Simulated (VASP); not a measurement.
# XPS shifts in Os3Au13, part 2 of 4

Aim: how the core levels of Os3Au13 differ from atom to atom, with and without the screening of the hole.

VASP 6.6.1, plane waves and PAW; the level of theory is named at each step.

Still holding for the runs below: This run has no spin polarisation. Its electron count is odd, so without a moment it is a metal by construction.

So far: The structure; Relaxation.

## 2. Relaxation (continued)

Level of this step: PBEsol; plane waves and PAW (Au, Os) (VASP).

The steps of the relaxation:

| step | energy less that of the first step (eV) | largest force (eV/Å) |
| --- | --- | --- |
| 1 | 0.0000 | 1.6650 |
| 2 | -0.2962 | 1.4557 |
| 3 | -0.5072 | 1.0238 |
| 4 | -0.5341 | 0.6872 |
| 5 | -0.5454 | 0.6693 |
| 6 | -0.6053 | 0.4265 |
| 7 | -0.6061 | 0.3992 |
| 8 | -0.6275 | 0.1106 |
| 9 | -0.6275 | 0.1117 |
| 10 | -0.6314 | 0.0738 |
| 11 | -0.6350 | 0.0568 |
| 12 | -0.6351 | 0.0615 |
| 13 | -0.6350 | 0.0574 |
| 14 | -0.6359 | 0.0373 |

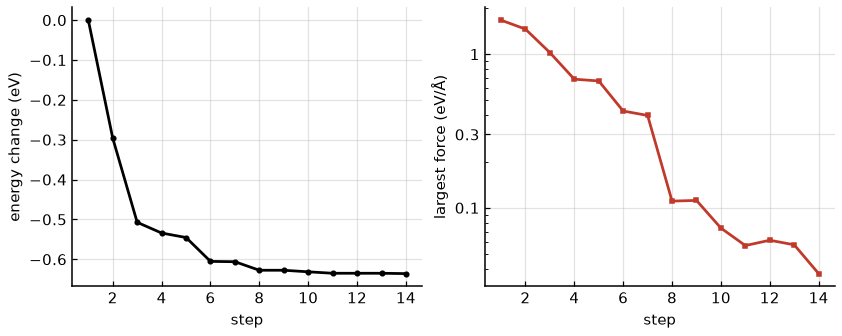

Energy and largest force along the relaxation.

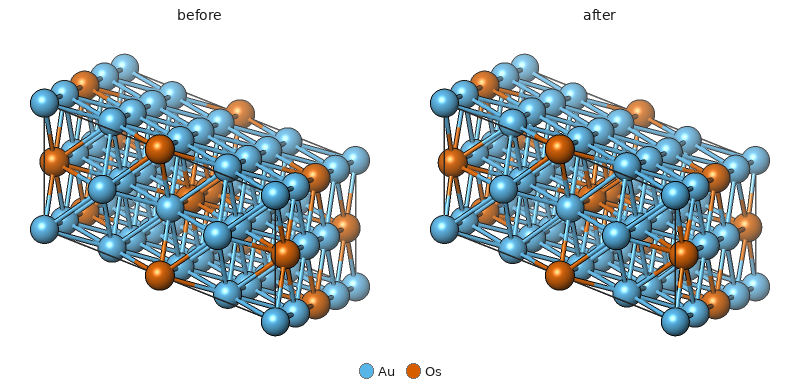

Before and after, at one scale.

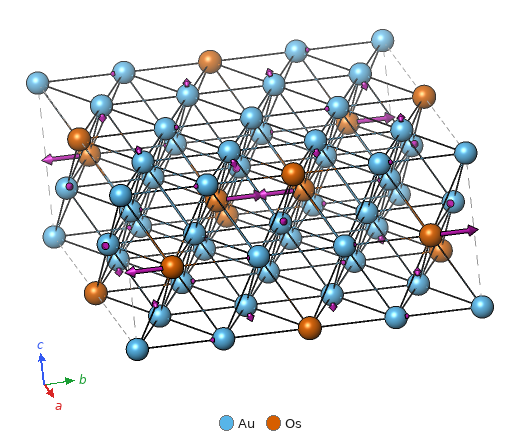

Displacements in the relaxation, exaggerated; the longest in the cell stands for 0.25 Å. Some periodic images of atoms are drawn too.

The atoms that moved most (Å):

| atom | dx | dy | dz | length |
| --- | --- | --- | --- | --- |
| Os16 | -0.175 | -0.175 | 0.000 | 0.248 |
| Os15 | 0.175 | 0.175 | 0.000 | 0.248 |
| Au5 | 0.001 | -0.012 | -0.057 | 0.059 |
| Au6 | -0.001 | 0.012 | 0.057 | 0.059 |
| Au7 | -0.012 | 0.001 | 0.057 | 0.059 |
| Au8 | 0.012 | -0.001 | -0.057 | 0.059 |
| Au4 | 0.032 | -0.032 | 0.022 | 0.050 |
| Au2 | -0.032 | 0.032 | -0.022 | 0.050 |

Final coordinates:

```xyz
16
Lattice="-8.2086 0.0000 0.0000 6.1565 -6.1565 4.1043 8.2086 8.2086 0.0000" Properties=species:S:1:pos:R:3 pbc="T T T"
Au    4.1043   -2.0522    2.0522
Au    6.1245    0.0319    2.0301
Au    8.2086    2.0522    2.0522
Au   10.2927    4.0724    2.0742
Au    0.0008   -0.0125   -0.0572
Au    2.0514    2.0646    0.0572
Au    4.0919    4.1051    0.0572
Au    6.1689    6.1557   -0.0572
Au    0.0000   -2.0522    2.0522
Au    2.0296   -0.0226    2.0522
Au    6.1791    4.1269    2.0522
Au   -4.1182   -0.0139    0.0000
Au   -2.0383    2.0661    0.0000
Os    4.1043    2.0522    2.0522
Os    0.1752    4.2795    0.0000
Os    1.8770    5.9813    0.0000
```

This step gave:

| Quantity | Value |
| --- | --- |
| free energy (TOTEN) | -81.0537 eV |
| energy at zero smearing | -81.0182 eV |
| Fermi energy | 8.520 eV |

At PBEsol, with these data sets, the largest force is down to 0.037 eV/Å.

## 3. Initial state

The cell without a hole gives, with ICORELEVEL = 1, the Kohn-Sham core levels of the initial state.

Contents of INCAR:

```
SYSTEM = Os3Au13
PREC = Normal
ENCUT = 330
EDIFF = 1E-05
NELM = 120
ISMEAR = 0
SIGMA = 0.1
LREAL = Auto
ALGO = Fast
GGA = PS
NBANDS = 103
LASPH = .TRUE.
LORBIT = 11
LWAVE = .FALSE.
LCHARG = .FALSE.
KPAR = 8
ICORELEVEL = 1
ISIF = 0
```

Contents of POSCAR:

```
Os3Au13
1.0
   -8.2086353983      0.0000000000      0.0000000000
    6.1564765488     -6.1564765488      4.1043176992
    8.2086353983      8.2086353983      0.0000000000
Au Os
13 3
Direct
    0.0000000000      0.5000000000      0.1250000000
    0.9997269814      0.4946303172      0.3748634907
    0.0000000000      0.5000000000      0.6250000000
    0.0002730186      0.5053696828      0.8751365093
    0.9774780089      0.9860593954      0.9880272818
    0.0225219911      0.0139406046      0.2619727182
    0.0225219911      0.0139406046      0.5105492729
    0.9774780089      0.9860593954      0.7394507271
    0.5000000000      0.5000000000      0.1250000000
    0.5000000000      0.5000000000      0.3722498176
    0.5000000000      0.5000000000      0.8777501824
    0.5000000000      0.0000000000      0.9983073238
    0.5000000000      0.0000000000      0.2516926762
    0.5000000000      0.5000000000      0.6250000000
    0.5000000000      0.0000000000      0.5213397517
    0.5000000000      0.0000000000      0.7286602483
```

Contents of KPOINTS:

```
Automatic mesh
0
Gamma
8 5 8
0 0 0
```

Potentials, in the order of the species: Au and Os (PBE family, release 64).

Command:

```sh
mpirun -np 8 vasp_std
```

Output:

```text
[banner, memory and clock lines left out]
running    8 mpi-ranks, on    1 nodes
 distrk:  each k-point on    1 cores,    8 groups
 distr:  one band on    1 cores,    1 groups

 POSCAR found type information on POSCAR AuOs
 POSCAR found :  2 types and      16 ions
 [... a notice as in an earlier step ...]

 [... a notice as in an earlier step ...]

 LDA part: xc-table for (Slater+PW92), standard interpolation
 POSCAR, INCAR and KPOINTS ok, starting setup
 FFT: planning ... GRIDC
 FFT: planning ... GRID_SOFT
 FFT: planning ... GRID
 WAVECAR not read
 entering main loop
       N       E                     dE             d eps       ncg     rms          rms(c)
DAV:   1     0.862258799129E+03    0.86226E+03   -0.63692E+04 19278   0.108E+03
DAV:   2    -0.439275319305E+02   -0.90619E+03   -0.85714E+03 20393   0.312E+02
DAV:   3    -0.872225003649E+02   -0.43295E+02   -0.40887E+02 21790   0.702E+01
DAV:   4    -0.883313360603E+02   -0.11088E+01   -0.10995E+01 21038   0.118E+01
DAV:   5    -0.883635851657E+02   -0.32249E-01   -0.32231E-01 21616   0.185E+00    0.391E+01
RMM:   6    -0.822032758833E+02    0.61603E+01   -0.17813E+01 19159   0.137E+01    0.250E+01
RMM:   7    -0.855583229722E+02   -0.33550E+01   -0.10280E+01 19660   0.857E+00    0.187E+01
RMM:   8    -0.822002715680E+02    0.33581E+01   -0.34886E+00 19835   0.581E+00    0.111E+01
RMM:   9    -0.816550355326E+02    0.54524E+00   -0.12587E+00 19691   0.349E+00    0.768E+00
RMM:  10    -0.811248353215E+02    0.53020E+00   -0.44157E-01 19818   0.209E+00    0.288E+00
RMM:  11    -0.810636587680E+02    0.61177E-01   -0.88207E-02 19812   0.111E+00    0.133E+00
RMM:  12    -0.810586705610E+02    0.49882E-02   -0.13756E-02 21498   0.330E-01    0.897E-01
RMM:  13    -0.810553207187E+02    0.33498E-02   -0.45771E-03 21621   0.173E-01    0.407E-01
RMM:  14    -0.810551560865E+02    0.16463E-03   -0.94963E-04 22127   0.844E-02    0.164E-01
RMM:  15    -0.810550719250E+02    0.84161E-04   -0.19942E-04 21401   0.364E-02    0.136E-01
RMM:  16    -0.810550220711E+02    0.49854E-04   -0.65303E-05 16874   0.189E-02    0.502E-02
RMM:  17    -0.810550139178E+02    0.81534E-05   -0.17871E-05 13061   0.116E-02
   1 F= -.81055014E+02 E0= -.81019770E+02  d E =-.704870E-01
```

The job ended after 10 min (8 MPI ranks of AMD EPYC 7R43, shared host; peak memory 7.2 GiB).

From OUTCAR (step 3):

```text
 Found     93 irreducible k-points:

   k-points           NKPTS =     93   k-points in BZ     NKDIM =     93   number of bands    NBANDS=    103

   NELECT =     167.0000    total number of electrons

 the core state eigenenergies are
   1-  1s -80737.6124  2s -14233.8844  2p -12300.0964  3s  -3351.2148  3p  -2790.5869
       3d  -2192.8835  4s   -718.7158  4p   -534.9433  4d   -314.6175  4f    -70.0180
       5s    -96.9578  5p    -48.2584
   2-  1s -80737.9056  2s -14234.1892  2p -12300.4008  3s  -3351.5162  3p  -2790.8881
       3d  -2193.1861  4s   -719.0126  4p   -535.2397  4d   -314.9140  4f    -70.3138
       5s    -97.2438  5p    -48.5359
   3-  1s -80737.6124  2s -14233.8844  2p -12300.0964  3s  -3351.2148  3p  -2790.5869
       3d  -2192.8835  4s   -718.7158  4p   -534.9433  4d   -314.6175  4f    -70.0180
       5s    -96.9578  5p    -48.2584
   4-  1s -80737.9056  2s -14234.1892  2p -12300.4008  3s  -3351.5162  3p  -2790.8881
       3d  -2193.1861  4s   -719.0126  4p   -535.2397  4d   -314.9140  4f    -70.3138
       5s    -97.2438  5p    -48.5359
   5-  1s -80737.6562  2s -14233.9329  2p -12300.1446  3s  -3351.2650  3p  -2790.6370
       3d  -2192.9337  4s   -718.7687  4p   -534.9964  4d   -314.6711  4f    -70.0722
       5s    -97.0167  5p    -48.3180
   6-  1s -80737.6562  2s -14233.9329  2p -12300.1446  3s  -3351.2650  3p  -2790.6370
       3d  -2192.9337  4s   -718.7687  4p   -534.9964  4d   -314.6711  4f    -70.0722
       5s    -97.0167  5p    -48.3180
   7-  1s -80737.6562  2s -14233.9329  2p -12300.1446  3s  -3351.2650  3p  -2790.6370
       3d  -2192.9337  4s   -718.7687  4p   -534.9964  4d   -314.6711  4f    -70.0722
       5s    -97.0167  5p    -48.3180
   8-  1s -80737.6562  2s -14233.9329  2p -12300.1446  3s  -3351.2650  3p  -2790.6370
       3d  -2192.9337  4s   -718.7687  4p   -534.9964  4d   -314.6711  4f    -70.0722
       5s    -97.0167  5p    -48.3180
   9-  1s -80738.0413  2s -14234.3355  2p -12300.5468  3s  -3351.6578  3p  -2791.0296
       3d  -2193.3290  4s   -719.1477  4p   -535.3743  4d   -315.0484  4f    -70.4472
       5s    -97.3645  5p    -48.6477
  10-  1s -80737.9346  2s -14234.2111  2p -12300.4235  3s  -3351.5258  3p  -2790.8976
       3d  -2193.1972  4s   -719.0042  4p   -535.2294  4d   -314.9018  4f    -70.2984
       5s    -97.1946  5p    -48.4728
  11-  1s -80737.9346  2s -14234.2111  2p -12300.4235  3s  -3351.5258  3p  -2790.8976
       3d  -2193.1972  4s   -719.0042  4p   -535.2294  4d   -314.9018  4f    -70.2984
       5s    -97.1946  5p    -48.4728
  12-  1s -80737.9396  2s -14234.2175  2p -12300.4298  3s  -3351.5332  3p  -2790.9050
       3d  -2193.2045  4s   -719.0133  4p   -535.2387  4d   -314.9114  4f    -70.3082
       5s    -97.2078  5p    -48.4875
  13-  1s -80737.9396  2s -14234.2175  2p -12300.4298  3s  -3351.5332  3p  -2790.9050
       3d  -2193.2045  4s   -719.0133  4p   -535.2387  4d   -314.9114  4f    -70.3082
       5s    -97.2078  5p    -48.4875
[...]
3d  -1945.7491  4s   -618.0870  4p   -457.8651  4d   -259.1858  4f    -38.4221
       5s    -77.6533  5p    -36.9516

 E-fermi :   8.5212

 k-point     1 :       0.0000    0.0000    0.0000
  band No.  band energies     occupation
    ...
     81       8.0309      2.00000
     82       8.1509      2.00000
     83       8.2904      1.99890
     84       8.3068      1.99757
     85       8.5121      1.10253
     86       8.8061      0.00006
     87       9.1250      0.00000
     88       9.4058      0.00000
     89       9.7311      0.00000
     90       9.9629      0.00000
    ...

 k-point     2 :       0.1250   -0.0000    0.0000
  band No.  band energies     occupation
    ...
     81       7.9474      2.00000
     82       8.2362      1.99994
     83       8.3959      1.92359
     84       8.4391      1.75418
     85       8.4869      1.37214
     86       8.9833      0.00000
     87       9.0550      0.00000
     88       9.1490      0.00000
     89       9.4073      0.00000
     90       9.6418      0.00000
    ...

 POSITION                                       TOTAL-FORCE (eV/Angst)
 -----------------------------------------------------------------------------------
      4.10432     -2.05216      2.05216        -0.000000     -0.000000     -0.000000
     -2.08410      0.03194      2.03012         0.027785     -0.027785     -0.006814
      8.20864      2.05216      2.05216        -0.000000     -0.000000     -0.000000
     10.29273      4.07238      2.07420        -0.027785      0.027785      0.006814
      6.15725      2.03970      4.04710         0.001336     -0.000833     -0.018191
      2.05139      2.06461      0.05722        -0.001336      0.000833      0.018191
      4.09186      4.10509      0.05722        -0.000833      0.001336      0.018191
      4.11677     -0.00077      4.04710         0.000833     -0.001336     -0.018191
      0.00000     -2.05216      2.05216        -0.000000     -0.000000     -0.000000
      2.02958     -0.02258      2.05216        -0.003290     -0.003290     -0.000000
      6.17905      4.12689      2.05216         0.003290      0.003290     -0.000000
      4.09042      8.19474      0.00000         0.004187      0.004187     -0.000000
     -2.03826      2.06605      0.00000        -0.004187     -0.004187     -0.000000
      4.10432      2.05216      2.05216        -0.000000     -0.000000     -0.000000
      0.17517      4.27949      0.00000         0.023103      0.023103     -0.000000
      1.87699      5.98131      0.00000        -0.023103     -0.023103     -0.000000
 -----------------------------------------------------------------------------------
    total drift:                                0.000000      0.000000      0.000000

  FREE ENERGIE OF THE ION-ELECTRON SYSTEM (eV)
  ---------------------------------------------------
  free  energy   TOTEN  =       -81.0550139178 eV

  energy  without entropy=      -80.9845269649  energy(sigma->0) =      -81.01977044

 total charge
# of ion       s       p       d       tot
------------------------------------------
    1        0.526   0.356   8.730   9.611
    2        0.556   0.395   8.702   9.652
    3        0.526   0.356   8.730   9.611
    4        0.556   0.395   8.702   9.652
    5        0.540   0.367   8.727   9.633
    6        0.540   0.367   8.727   9.633
    7        0.540   0.367   8.727   9.633
    8        0.540   0.367   8.727   9.633
    9        0.583   0.431   8.675   9.689
   10        0.550   0.376   8.677   9.604
   11        0.550   0.376   8.677   9.604
   12        0.559   0.374   8.680   9.613
   13        0.559   0.374   8.680   9.613
   14        0.481   0.390   5.929   6.800
   15        0.549   0.450   5.962   6.960
   16        0.549   0.450   5.962   6.960
--------------------------------------------------
tot          8.704   6.187 131.012 145.903

[... 6 parts as in an earlier step ...]

[... 6 further parts left out ...]
```

These are scalar-relativistic Kohn-Sham levels of the ground state, with no core hole, so they are not binding energies.

Numbers from this step:

```yaml
free_energy_toten: -81.0550 eV
energy_at_zero_smearing: -81.0198 eV
fermi_energy: 8.521 eV
```

The two shallowest core shells; atoms whose shallowest level rounds to another's at 0.01 eV are left out. Core levels, by row:

| atom | shell | level below the Fermi level (eV) |
| --- | --- | --- |
| Au1 | 4f | 78.54 |
| Au1 | 5p | 56.78 |
| Au2 | 4f | 78.83 |
| Au2 | 5p | 57.06 |
| Au5 | 4f | 78.59 |
| Au5 | 5p | 56.84 |
| Au9 | 4f | 78.97 |
| Au9 | 5p | 57.17 |
| Au10 | 4f | 78.82 |
| Au10 | 5p | 56.99 |
| Au12 | 4f | 78.83 |
| Au12 | 5p | 57.01 |
| Os14 | 4f | 46.57 |
| Os14 | 5p | 45.07 |
| Os15 | 4f | 46.94 |
| Os15 | 5p | 45.47 |

[end of part 2 of 4]

[Lines on the potential files, build, host, timing and source positions are cut from VASP's logs without a mark.]

[Logs are printed without paths, hosts, clocks, repeated set-up lines and the standing remarks that a program may print on its own settings, such as how far it seeks lower states.]

[Hosts, paths, dates, database ids (printed as entryN), source tags and the programs' standing remarks are cut or masked in the printed files.]
